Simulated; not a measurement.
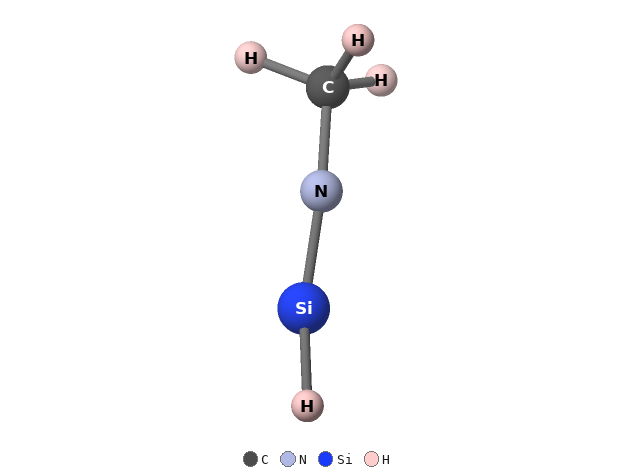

State: charge +1, singlet. The computed structure is the end point of a PBE0-D4/def2-TZVP optimisation. No frequency run is at hand to confirm it as a minimum. Properties computed with RKS PBE0-D4/def2-TZVPP.

> What is the HOMO–LUMO gap?

4.63 eV.

> Give the HOMO energy (Kohn–Sham orbital) at this level.

−13.98 eV.

> Give the dispersion correction at this level.

−7.3 kJ/mol.

The PBE0-D4/def2-TZVPP run behind this (7 atoms in its input) took 2.8 s of wall time on 2 threads of Intel Xeon Platinum 8259CL. The host was shared with other jobs. The program was a development build.
